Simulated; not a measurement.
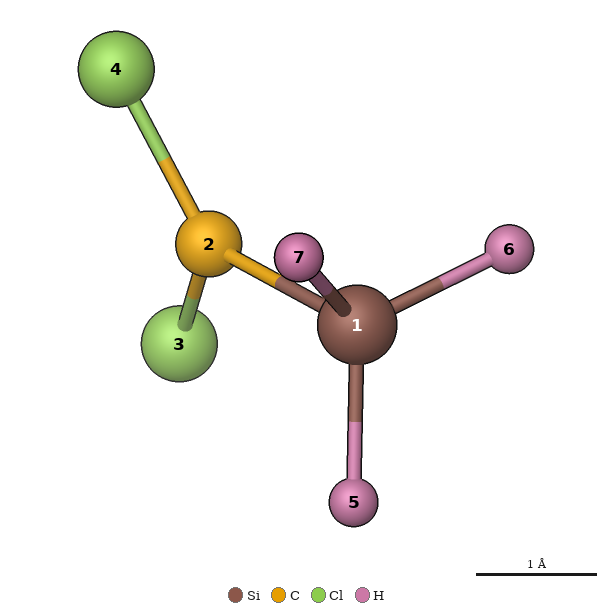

The view is orthographic, and the bar gives the scale. State: charge +1, singlet. The geometry was computed by an optimisation with PBE-D4/def2-SVP. No frequency run is at hand to confirm it as a minimum.

Give an XYZ file in the frame of the picture: x to the right, y up, z towards the viewer, origin at the mean of the atomic positions.

```xyz
7
CH3Cl2Si
Si   0.57  -0.34   0.66
C   -0.67   0.34  -0.69
Cl  -0.92  -0.50  -2.11
Cl  -1.44   1.80  -0.48
H    0.54  -1.82   0.51
H    1.84   0.29   0.17
H    0.08   0.23   1.95
```

A run of the calculation behind this (7 atoms in its input) took 12 s of wall time on 2 threads of Arm Neoverse V2. The host was shared, and the program was a development build.
